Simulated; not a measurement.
**LuSc3F: what a guessed cell relaxes into**

Where does this trial cell of LuSc3F go when cell and atoms are let free?

Computed with an electronic-structure code (DFT PBE, scalar-relativistic, plane waves, PAW, unless a step's input says otherwise).

## (1) The starting structure

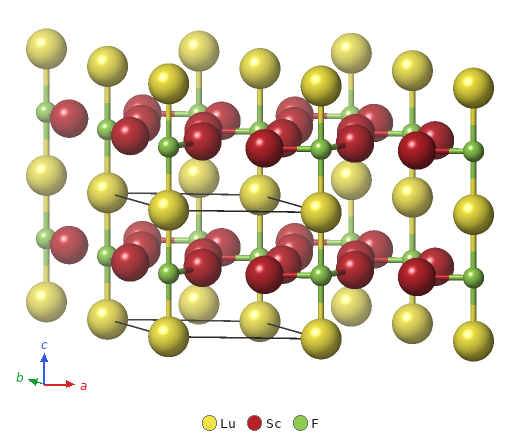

The starting structure, seen slightly off an axis (lutetium yellow, scandium red, fluorine green). 2×2×2 cells are drawn. Atoms on the faces are drawn again on the opposite ones.

As a file:

```xyz
5
Lattice="5.2913 0.0000 0.0000 -2.6457 4.5824 0.0000 0.0000 0.0000 4.3958" Properties=species:S:1:pos:R:3 pbc="T T T"
Lu    0.0000    0.0000    0.0000
Sc    3.3315    0.0000    2.1979
Sc   -1.6657    2.8852    2.1979
Sc    0.9799    1.6973    2.1979
F     0.0000    0.0000    2.1979
```

The cell is invented: random cell by space group and Wyckoff sites (P-62m, No. 189). The dimensions are guesses.

## (2) The guess as it stands, on a coarse mesh

The input, input.yaml:

```yaml
crystal:
  lattice:
    - [5.29132801, 0.0, 0.0]
    - [-2.645664, 4.58242447, 0.0]
    - [0.0, 0.0, 4.39578933]
  atoms:
    - { symbol: Lu, position: [0.0, 0.0, 0.0] }
    - { symbol: Sc, position: [0.62961423, 0.0, 0.5] }
    - { symbol: Sc, position: [0.0, 0.62961423, 0.5] }
    - { symbol: Sc, position: [0.37038577, 0.37038577, 0.5] }
    - { symbol: F, position: [0.0, 0.0, 0.5] }
basis:
  ecutwfc: 420
kpoints:
  mp_grid: { grid: [6, 6, 4] }
hamiltonian:
  xc: pbe
scf:
  occupations: { method: gaussian, width: 0.1 }
  lower_state_search: "off"
output:
  forces: true
  stress: true
  eigenvalues: true
```

Command:

```bash
dft run input.yaml --threads 1 --pin off --max-ram 2560MiB --backend cpu --events-out ev --progress --plain --runs-dir out
```

Log, shortened:

```text
[...]
SCF converged after 10 iterations
Free energy (F): -21944.214726 eV
[...]
E sigma→0 (E₀):  -21944.196347 eV
Entropy (-TS):   -0.036758 eV (-7.352 meV/atom)
Fermi energy:    10.788460 eV
[...]
--- Forces (eV/Å), atoms counted from 1 ---
  atom   1  Lu    -0.00000000     0.00000000     0.00000000
  atom   2  Sc    -2.22614563     0.00000000     0.00000000
  atom   3  Sc     1.11307281    -1.92789867    -0.00000000
  atom   4  Sc     1.11307281     1.92789867     0.00000000
  atom   5  F      0.00000000     0.00000000    -0.00000000
[...]
--- Stress (GPa, compression-positive) ---
       19.143576       0.000000       0.000000
        0.000000      19.143576       0.000000
        0.000000       0.000000      14.609673
  P = ⅓ Tr σ = 17.6323 GPa (176.323 kbar)
--- Band table (eV; the first three rows and the last of 21) ---
[...]
```

Wall time 21 s (1 thread of Intel Xeon at 2.50GHz (Skylake/Cascade Lake), shared host); peak memory 0.4 GiB.

From the probe: pressure 17.6 GPa, largest force 2.23 eV/Å, gap on this mesh none (metal). A cheap, loose relaxation comes first.

(Part 1 of 4 ends here.)
